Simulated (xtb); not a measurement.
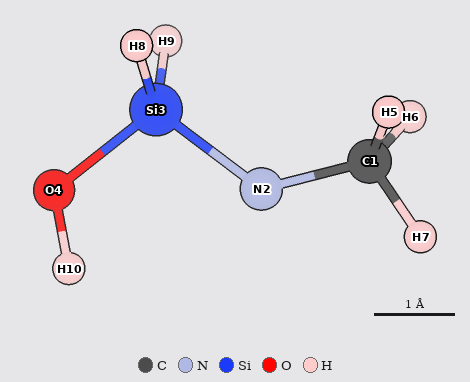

The structure as given in the input (ball-and-stick view, seen on its broad side; atoms are numbered from 1 in the order of the input).

# Geometry relaxation, with input and output: CH6NOSi (part 1 of 5)

The run: geometry relaxation of CH6NOSi, multiplicity 2, SMILES C[N][SiH2]O. Method and program: GFN2-xTB, GBSA solvent h2o (xtb 6.7.1).

The input (coord)
```
$coord
      1.330586399967      2.744207365850     -0.252323791065  c
      1.038657728783      0.080914293204     -0.309193209059  n
     -1.507111386447     -1.616826995516      0.317787683474  si
     -0.585161253395     -4.565869334919      0.065301375963  o
      0.790017013935      3.785909443419      1.579682538811  h
      0.299748357888      3.801798260675     -1.774889357758  h
      3.381247270544      3.267568905791     -0.658255859895  h
     -2.555590021899     -1.249205344410      2.797372920640  h
     -3.393088294441     -1.104074378039     -1.427861941958  h
      1.257028810566     -4.865171717442     -0.221570388112  h
$end
```

File xcontrol
```
$fix
   atoms: 8,9
$end
```

Command:
```bash
xtb coord --dipole --pop --uhf 1 --opt -I xcontrol --gbsa h2o -P 1 > run.log 2> xtb.err
```

The program's output
```
* xtb version 6.7.1
   ID    Z sym.   atoms
    1    6 c      1
    2    7 n      2
    3   14 si     3
    4    8 o      4
    5    1 h      5-10

           -------------------------------------------------
          |                Calculation Setup                |
           -------------------------------------------------

          program call               : xtb coord --dipole --pop --uhf 1 --opt -I xcontrol --gbsa h2o -P 1
          coordinate file            : coord
          omp threads                :                     1

           -------------------------------------------------
          |                 G F N 2 - x T B                 |
           -------------------------------------------------

      * Hamiltonian:
        H0-scaling (s, p, d)           1.850000    2.230000    2.230000
        zeta-weighting                 0.500000
      * Dispersion:
        s8                             2.700000
        a1                             0.520000
        a2                             5.000000
        s9                             5.000000
      * Repulsion:
        kExp                           1.500000    1.000000
        rExp                           1.000000
      * Coulomb:
        alpha                          2.000000
        third order                    shell-resolved
        anisotropic                    true
        a3                             3.000000
        a5                             4.000000
        cn-shift                       1.200000
        cn-exp                         4.000000
        max-rad                        5.000000

      * Solvation model:               GBSA
        Solvent                        h2o
        Parameter file                 internal GFN2-xTB/GBSA
        Dielectric constant                8.0200E+01
        Reference state                gsolv [1 M gas/solution]
        Free energy shift                  1.8574E-03 Eh       1.1656E+00 kcal/mol
        Temperature                        2.9815E+02 K
        Density                            1.0000E+00 kg/L
        Solvent mass                       1.8000E+01 g/mol
        Interaction kernel             Still
        Born radius scaling (c1)           1.5524E+00
        Born radii integrator          GBOBC
        Born offset                        2.4628E-02 a0       4.6540E-02 AA
        H-bond correction              true
        Ion screening                  false
        Surface tension                    1.0000E-05 Eh       1.5569E+01 dyn/cm
        Grid points                               230 per atom

          ...................................................
          :                      SETUP                      :
          :.................................................:
          :  # basis functions                  28          :
          :  # atomic orbitals                  27          :
          :  # shells                           15          :
          :  # electrons                        25          :
          :  max. iterations                   250          :
          :  Hamiltonian                  GFN2-xTB          :
          :  restarted?                      false          :
          :  GBSA solvation                   true          :
          :  PC potential                    false          :
          :  electronic temp.          300.0000000     K    :
          :  accuracy                    1.0000000          :
          :  -> integral cutoff          0.2500000E+02      :
          :  -> integral neglect         0.1000000E-07      :
          :  -> SCF convergence          0.1000000E-05 Eh   :
          :  -> wf. convergence          0.1000000E-03 e    :
          :  Broyden damping             0.4000000          :
          :  net charge                          0          :
          :  unpaired electrons                  1          :
          ...................................................

 iter      E             dE          RMSdq      gap      omega  full diag
   1    -13.9998687 -0.139999E+02  0.679E+00    5.99       0.0  T
   2    -14.0288065 -0.289379E-01  0.341E+00    6.27       1.0  T
   3    -14.0298195 -0.101300E-02  0.140E+00    6.46       1.0  T
   4    -14.0295304  0.289118E-03  0.937E-01    6.34       1.0  T
   5    -14.0309134 -0.138298E-02  0.343E-01    6.40       1.0  T
   6    -14.0307091  0.204313E-03  0.508E-01    6.45       1.0  T
   7    -14.0310007 -0.291659E-03  0.149E-01    6.44       1.0  T
   8    -14.0310535 -0.527212E-04  0.442E-02    6.42       1.0  T
   9    -14.0310538 -0.323313E-06  0.245E-02    6.42       1.3  T
  10    -14.0310547 -0.883555E-06  0.119E-02    6.42       2.7  T
  11    -14.0310547 -0.327078E-07  0.997E-03    6.42       3.2  T
  12    -14.0310549 -0.159560E-06  0.199E-03    6.42      15.9  T
  13    -14.0310549 -0.362811E-08  0.173E-03    6.42      18.2  T
  14    -14.0310549 -0.616922E-08  0.394E-04    6.42      80.3  T
  15    -14.0310549 -0.996252E-10  0.305E-04    6.42     103.8  T

   *** convergence criteria satisfied after 15 iterations ***

         #    Occupation            Energy/Eh            Energy/eV
      -------------------------------------------------------------
         1        2.0000           -0.7500243             -20.4092
       ...           ...                  ...                  ...
         7        2.0000           -0.4918336             -13.3835
         8        2.0000           -0.4735651             -12.8864
         9        2.0000           -0.4680985             -12.7376
        10        2.0000           -0.4547862             -12.3754
        11        2.0000           -0.4188170             -11.3966
        12        1.7897           -0.3774249             -10.2703
        13        1.2103           -0.3749110             -10.2018 (HOMO)
        14                         -0.1389676              -3.7815 (LUMO)
        15                         -0.1359059              -3.6982
        16                         -0.0818752              -2.2279
        17                          0.0097984               0.2666
        18                          0.0211028               0.5742
       ...                                ...                  ...
        27                          0.9013764              24.5277
      -------------------------------------------------------------
                  HL-Gap            0.2359434 Eh            6.4203 eV
             Fermi-level           -0.3165536 Eh           -8.6139 eV

 SCC (total)                   0 d,  0 h,  0 min,  0.012 sec
 SCC setup                      ...        0 min,  0.000 sec (  2.971%)
 Dispersion                     ...        0 min,  0.000 sec (  0.576%)
 classical contributions        ...        0 min,  0.000 sec (  0.212%)
 integral evaluation            ...        0 min,  0.002 sec ( 12.640%)
 iterations                     ...        0 min,  0.007 sec ( 55.224%)
 molecular gradient             ...        0 min,  0.003 sec ( 26.753%)
 printout                       ...        0 min,  0.000 sec (  1.462%)

         :::::::::::::::::::::::::::::::::::::::::::::::::::::
         ::                     SUMMARY                     ::
         :::::::::::::::::::::::::::::::::::::::::::::::::::::
         :: total energy             -13.901780745151 Eh    ::
         :: total w/o Gsasa/hb       -13.897914076961 Eh    ::
         :: gradient norm              0.104819827133 Eh/a0 ::
         :: HOMO-LUMO gap              6.420347720627 eV    ::
         ::.................................................::
         :: SCC energy               -14.031051229520 Eh    ::
         :: -> isotropic ES            0.054911928852 Eh    ::
         :: -> anisotropic ES          0.002761429889 Eh    ::
         :: -> anisotropic XC          0.005053195487 Eh    ::
         :: -> dispersion             -0.004688870984 Eh    ::
         :: -> Gsolv                  -0.007075777473 Eh    ::
         ::    -> Gelec               -0.003209109282 Eh    ::
         ::    -> Gsasa               -0.000280381088 Eh    ::
         ::    -> Ghb                 -0.005443730229 Eh    ::
         ::    -> Gshift               0.001857443127 Eh    ::
         :: repulsion energy           0.129270484369 Eh    ::
         :: add. restraining           0.000000000000 Eh    ::
         :: total charge              -0.000000000000 e     ::
         :::::::::::::::::::::::::::::::::::::::::::::::::::::

      -----------------------------------------------------------
     |                   =====================                   |
     |                        A N C O P T                        |
     |                   =====================                   |
     |               Approximate Normal Coordinate               |
     |                Rational Function Optimizer                |
      -----------------------------------------------------------
      -----------------------------------------------------------
     |                   =====================                   |
     |                        A N C O P T                        |
     |                   =====================                   |
     |               Approximate Normal Coordinate               |
     |                Rational Function Optimizer                |
      -----------------------------------------------------------

          ...................................................
          :                      SETUP                      :
          :.................................................:
          :   optimization level            normal          :
          :   max. optcycles                   200          :
          :   ANC micro-cycles                  20          :
          :   degrees of freedom                21          :
          :.................................................:
          :   RF solver                   davidson          :
          :   write xtbopt.log                true          :
          :   linear?                        false          :
          :   energy convergence         0.5000000E-05 Eh   :
          :   grad. convergence          0.1000000E-02 Eh/α :
          :   maxmium RF displ.          1.0000000          :
          :   Hlow (freq-cutoff)         0.1000000E-01      :
          :   Hmax (freq-cutoff)         5.0000000          :
          :   S6 in model hess.         20.0000000          :
          ...................................................

generating ANC from exact Hessian ...
Using Lindh-Hessian (1995)
 Shifting diagonal of input Hessian by    5.9422558303652805E-003
 Lowest  eigenvalues of input Hessian
    0.000000    0.000000    0.000000    0.000000    0.000000    0.000000
    0.010000    0.019583    0.020511    0.033923    0.036383    0.050133
    0.061196    0.064667    0.078421    0.085199    0.108530    0.122615
 Highest eigenvalues
    0.921428    0.944627    1.048203    1.220168    1.624372    1.825882

........................................................................
.............................. CYCLE    1 ..............................
........................................................................

 iter      E             dE          RMSdq      gap      omega  full diag
   1    -14.0310549 -0.140311E+02  0.948E-05    6.42       0.0  T
   2    -14.0310549 -0.136566E-10  0.748E-05    6.42     422.8  T
   3    -14.0310549 -0.182556E-10  0.195E-05    6.42    1619.3  T
     SCC iter.                  ...        0 min,  0.002 sec
     gradient                   ...        0 min,  0.003 sec
 * total energy  :   -13.9017807 Eh     change       -0.2769358E-09 Eh
   gradient norm :     0.0944738 Eh/α   predicted     0.0000000E+00 (-100.00%)
   displ. norm   :     0.2536873 α      lambda       -0.1592962E-01
   maximum displ.:     0.1231732 α      in ANC's #9, #3, #14, ...

........................................................................
.............................. CYCLE    2 ..............................
........................................................................

 iter      E             dE          RMSdq      gap      omega  full diag
   1    -14.0486036 -0.140486E+02  0.680E-01    6.39       0.0  T
   2    -14.0485930  0.105930E-04  0.520E-01    6.41       1.0  T
   3    -14.0486039 -0.108089E-04  0.418E-01    6.41       1.0  T
   4    -14.0487335 -0.129618E-03  0.105E-01    6.40       1.0  T
   5    -14.0487435 -0.100388E-04  0.697E-02    6.42       1.0  T
   6    -14.0487494 -0.593171E-05  0.364E-02    6.43       1.0  T
   7    -14.0487512 -0.177917E-05  0.175E-02    6.42       1.8  T
   8    -14.0487516 -0.346729E-06  0.566E-03    6.42       5.6  T
   9    -14.0487516 -0.974308E-08  0.192E-03    6.42      16.5  T
  10    -14.0487516 -0.167592E-08  0.671E-04    6.42      47.1  T
  11    -14.0487516 -0.330170E-09  0.282E-04    6.42     112.2  T
     SCC iter.                  ...        0 min,  0.005 sec
     gradient                   ...        0 min,  0.003 sec
 * total energy  :   -13.9098983 Eh     change       -0.8117576E-02 Eh
   gradient norm :     0.0312941 Eh/α   predicted    -0.8477403E-02 (   4.43%)
   displ. norm   :     0.2026914 α      lambda       -0.3434612E-02
   maximum displ.:     0.1349531 α      in ANC's #3, #2, #14, ...

........................................................................
.............................. CYCLE    3 ..............................
........................................................................
```

Timing: the xtb run behind this (10 atoms in its input) took 0.25 s on one thread of Intel Xeon Platinum 8259CL (Skylake/Cascade Lake). The host was shared with other jobs.
